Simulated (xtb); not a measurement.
# WHSO2F (SMILES [O]=[W]([OH])([F])=[S]): GFN2-xTB

Aim: the vertical singlet–triplet gap of WHSO2F at GFN2-xTB, from 2 runs. 

The results are computed with xtb 6.7.1.

4 further runs of the same task are left out: 4 set aside as unsound or not needed.

## (1) The structure to begin with

WHSO2F: 6 atoms, total charge 0, spin state singlet. SMILES: `[O]=[W]([OH])([F])=[S]`. Geometry: relaxed at PBE0-D4/def2-TZVP. This is one conformer, not always the lowest.

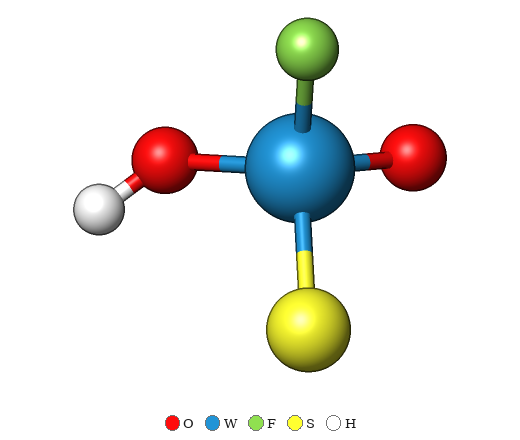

Viewed from a chosen angle; oxygen red, tungsten blue, fluorine green, sulfur yellow, hydrogen white.

## (2) Energy and forces at GFN2-xTB

.CHRG reads:

```
0
```

.UHF reads:

```
0
```

input.xyz reads:

```xyz
6
FHO2SW
O      1.01220    -1.22020    -1.18970
W      0.39690    -0.20690     0.01860
O     -0.88910     0.89290    -0.76550
F      1.77910     0.78310     0.75400
S     -0.50680    -1.40740     1.52500
H     -1.75000     1.09440    -0.38860
```

On the command line:

```console
$ xtb input.xyz --grad --gfn 2 > xtb.out
```

The log of the run:

```text
* xtb version 6.7.1
[...]
          :  # basis functions                  33          :
[...]
          :  # electrons                        32          :
[...]
          :  Hamiltonian                  GFN2-xTB          :
[...]
          :  net charge                          0          :
          :  unpaired electrons                  0          :
[...]
   *** convergence criteria satisfied after 26 iterations ***
[...]
         ::                     SUMMARY                     ::
         :::::::::::::::::::::::::::::::::::::::::::::::::::::
         :: total energy             -19.182072841282 Eh    ::
         :: gradient norm              0.063764410663 Eh/a0 ::
         :: HOMO-LUMO gap              3.072291311158 eV    ::
         ::.................................................::
         :: SCC energy               -19.254552336162 Eh    ::
         :: -> isotropic ES           -0.041197720745 Eh    ::
         :: -> anisotropic ES         -0.002682851958 Eh    ::
         :: -> anisotropic XC          0.000807607396 Eh    ::
         :: -> dispersion             -0.004473210674 Eh    ::
         :: repulsion energy           0.072479494880 Eh    ::
         :: add. restraining           0.000000000000 Eh    ::
         :: total charge               0.000000000000 e     ::
         :::::::::::::::::::::::::::::::::::::::::::::::::::::
[...]
        16        2.0000           -0.4087251             -11.1220 (HOMO)
        17                         -0.2958205              -8.0497 (LUMO)
[...]
     #   Z          covCN         q      C6AA      α(0)
     1   8 O        0.830    -0.496    23.711     6.528
     2  74 W        3.371     1.230   373.463    42.623
     3   8 O        1.632    -0.467    22.205     6.361
     4   9 F        0.759    -0.304    12.371     4.154
     5  16 S        0.948    -0.332   153.458    20.953
     6   1 H        0.812     0.369     0.546     1.160
[...]
     #   Z sym  total        # sym  WBO       # sym  WBO       # sym  WBO
 ---------------------------------------------------------------------------
     1   8 O    2.402 --     2 W    2.114     5 S    0.141
     2  74 W    6.620 --     5 S    2.206     1 O    2.114     3 O    1.229
                             4 F    0.996
     3   8 O    2.242 --     2 W    1.229     6 H    0.777     5 S    0.100
     4   9 F    1.180 --     2 W    0.996
     5  16 S    2.538 --     2 W    2.206     1 O    0.141     3 O    0.100
     6   1 H    0.864 --     3 O    0.777
 ---------------------------------------------------------------------------
[...]
molecular dipole:
                 x           y           z       tot (Debye)
 q only:       -1.165       1.069       0.174
   full:       -0.612       2.260      -0.204       5.973
molecular quadrupole (traceless):
[...]
          | TOTAL ENERGY              -19.182072841282 Eh   |
          | GRADIENT NORM               0.063764410663 Eh/α |
          | HOMO-LUMO GAP               3.072291311158 eV   |
           -------------------------------------------------
[...]
```

Standard error:

```text
normal termination of xtb
```

Wall time 0.034 s (1 thread of Intel Xeon 6975P-C (Granite Rapids), shared host).

## (3) The triplet

.CHRG is that of step 2.

.UHF reads:

```
2
```

geom.xyz reads:

```xyz
6

O      1.01220000    -1.22020000    -1.18970000
W      0.39690000    -0.20690000     0.01860000
O     -0.88910000     0.89290000    -0.76550000
F      1.77910000     0.78310000     0.75400000
S     -0.50680000    -1.40740000     1.52500000
H     -1.75000000     1.09440000    -0.38860000
```

On the command line:

```console
$ xtb geom.xyz --json --grad > run.log 2> xtb.err
```

The log of the run (excerpt; [...] marks lines left out):

```text
* xtb version 6.7.1
[...]
          :  # basis functions                  33          :
[...]
          :  # electrons                        32          :
[...]
          :  Hamiltonian                  GFN2-xTB          :
[...]
          :  net charge                          0          :
          :  unpaired electrons                  2          :
[...]
   *** convergence criteria satisfied after 30 iterations ***
[...]
         ::                     SUMMARY                     ::
         :::::::::::::::::::::::::::::::::::::::::::::::::::::
         :: total energy             -19.047915252507 Eh    ::
         :: gradient norm              0.138211980188 Eh/a0 ::
         :: HOMO-LUMO gap              0.021647908907 eV    ::
         ::.................................................::
         :: SCC energy               -19.120394747387 Eh    ::
         :: -> isotropic ES            0.024674341681 Eh    ::
         :: -> anisotropic ES         -0.003260413469 Eh    ::
         :: -> anisotropic XC          0.000196009411 Eh    ::
         :: -> dispersion             -0.004444560707 Eh    ::
         :: repulsion energy           0.072479494880 Eh    ::
         :: add. restraining           0.000000000000 Eh    ::
         :: total charge               0.000000000994 e     ::
         :::::::::::::::::::::::::::::::::::::::::::::::::::::
[...]
        17        0.6032           -0.3040162              -8.2727 (HOMO)
        18        0.3968           -0.3032207              -8.2511 (LUMO)
[...]
molecular dipole:
                 x           y           z       tot (Debye)
 q only:       -1.441       0.252       0.696
   full:       -1.119       0.948       0.547       3.977
molecular quadrupole (traceless):
[...]
          | TOTAL ENERGY              -19.047915252507 Eh   |
          | GRADIENT NORM               0.138211980188 Eh/α |
          | HOMO-LUMO GAP               0.021647908907 eV   |
           -------------------------------------------------
[...]
```

Standard error:

```text
normal termination of xtb
```

Run time: 0.038 s. Hardware: 1 thread of Intel Xeon 6975P-C (Granite Rapids), shared host.

## (4) What came out

Level: GFN2-xTB.

```
                                        quantity          value
                           singlet: total energy   -19.18207 Eh
                          singlet: dipole moment         5.97 D
                            singlet: HOMO energy      -11.12 eV
                            singlet: LUMO energy       -8.05 eV
                          singlet: HOMO–LUMO gap        3.07 eV
                      singlet: dispersion energy  -11.74 kJ/mol
               singlet: largest force on an atom     2.519 eV/Å
         singlet: mean polarisability (D4 model)     81.8 bohr³
                           triplet: total energy   -19.04792 Eh
                          triplet: dipole moment         3.98 D
            triplet: HOMO energy (partly filled)       -8.27 eV
                            triplet: LUMO energy       -8.25 eV
                      triplet: dispersion energy  -11.67 kJ/mol
               triplet: largest force on an atom     4.995 eV/Å
         triplet: mean polarisability (D4 model)     83.0 bohr³
vertical energy of the triplet above the singlet       3.651 eV
```

What this shows: The method runs without spin polarisation, so open shells lack the exchange term that lowers high spin: such gaps come out too high and can have the wrong sign. The largest force (singlet) is 2.52 eV/Å: the shape isn't a stationary point for this species at this level. At this shape the triplet lies 3.65 eV (84 kcal/mol) above the singlet. Mulliken charges (singlet) run from -0.50 on O1 to +1.23 on W2.
